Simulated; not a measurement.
**CH4AlCl: energy and gradient calculation**

System: CH4AlCl, SMILES [CH3][AlH][Cl].
Method: PBE/cc-pVTZ-DK, RKS, sfX2C.

The geometry comes from this level: PBE0-D4/def2-TZVP.

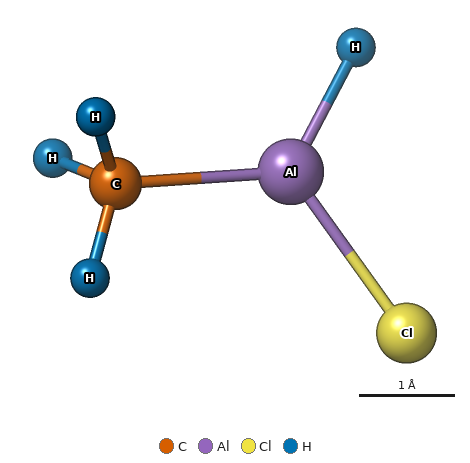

The input geometry (ball-and-stick view, seen at a tilt). Sticks mark near contacts.

**Input**
```yaml
crystal:
  periodic: [false, false, false]
  atoms:
    - {symbol: C, position_ang: [-0.712200, 0.523000, -0.285500]}
    - {symbol: Al, position_ang: [0.857100, -0.506700, 0.197600]}
    - {symbol: Cl, position_ang: [0.695700, -2.008100, 1.663900]}
    - {symbol: H, position_ang: [-0.538800, 1.590300, -0.112400]}
    - {symbol: H, position_ang: [-1.598400, 0.225700, 0.277700]}
    - {symbol: H, position_ang: [-0.932100, 0.413800, -1.352500]}
    - {symbol: H, position_ang: [2.289900, -0.306000, -0.434600]}
basis:
  gaussian: {orbitals: cc-pVTZ-DK}
hamiltonian: {xc: {name: PBE}, pseudopotentials: {relativity: scalar}}
output: {forces: true, orbitals: {seedname: orbitals}}
```

Hardware: 1 thread of Intel Xeon (Granite Rapids), 64 GiB of memory available, shared host.

Launched with:
```bash
dft run molecule.yaml --threads 1 --pin off --max-ram 2610MiB --events-out events.jsonl --progress --plain --runs-dir runs
```

**Output**
```
Functional definition: PBE
  name "PBE"
  parameter kappa = 0.804
  parameter beta = 0.06672455060314922
  exchange = pbe_x(kappa = kappa, mu = beta*pi^2/3)
  correlation = pbe_c(beta = beta)
953 factors; their error is unknown
mean field evaluation 1: about -20255.8435 eV, gradient 6.5e1 eV
mean field evaluation 2: about -20239.9867 eV, gradient 8.8e1 eV
mean field evaluation 4: about -20265.3981 eV, gradient 6.4e0 eV
mean field evaluation 8: about -20265.4991 eV, gradient 1.2e-1 eV
mean field evaluation 16: about -20265.4768 eV, gradient 2.2e-4 eV
mean field -20265.47676059 eV, -744.7425345182 hartree, gradient 3.2e-5 eV, S^2 0.000000; 0 other end points of the search recorded, 0 dependent functions left out
the calculation of the forces begins
reference -20265.47680238 eV, -744.7425360539 hartree; 20, 20 occupied and 134, 134 virtual orbitals, 953 factors
Total energy: -20265.47680238 eV, -744.7425360539 hartree
Relativity: scalar
Atom 0 at    -0.712200     0.523000    -0.285500 Å, force    -0.017666     0.005978     0.007772 eV/Å
Atom 1 at     0.857100    -0.506700     0.197600 Å, force     0.061113     0.113781    -0.126378 eV/Å
Atom 2 at     0.695700    -2.008100     1.663900 Å, force    -0.015372    -0.261834     0.251174 eV/Å
Atom 3 at    -0.538800     1.590300    -0.112400 Å, force     0.028485     0.198537     0.027266 eV/Å
Atom 4 at    -1.598400     0.225700     0.277700 Å, force    -0.175104    -0.051591     0.103276 eV/Å
Atom 5 at    -0.932100     0.413800    -1.352500 Å, force    -0.041739    -0.016971    -0.201080 eV/Å
Atom 6 at     2.289900    -0.306000    -0.434600 Å, force     0.160284     0.012100    -0.062030 eV/Å
Dipole moment:    -0.128415     0.278537    -0.223236 e Å
```

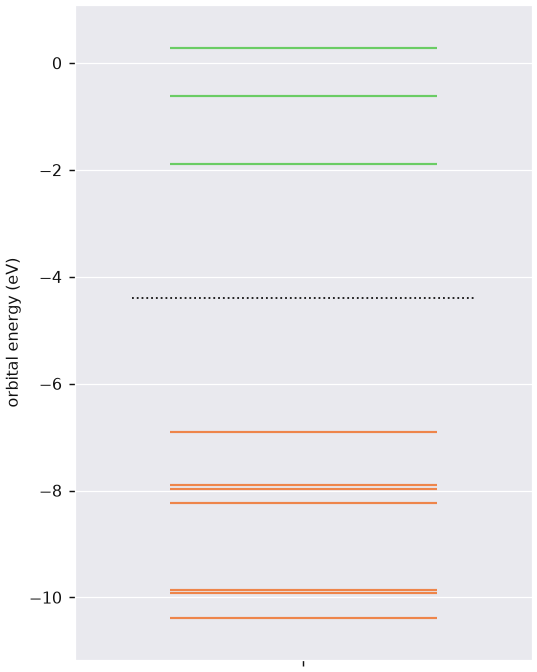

Orbital energies near the frontier; the dotted line parts filled from empty levels, and levels within 0.02 eV of each other stand side by side. Highest filled −6.91 eV, lowest empty −1.89 eV, 5.02 eV apart.

**Key numbers**

| quantity | value |
| --- | --- |
| outcome | converged |
| total energy | −744.742536 hartree |
| basis functions | 154 |
| largest force | 0.363 eV/Å |
| SCF solution under orbital rotations | stable |
| HOMO | −6.91 eV |
| LUMO | −1.89 eV |
| dipole moment | 1.82 D |
| wall time | 2.2 s |
| peak memory | 0.19 GiB |
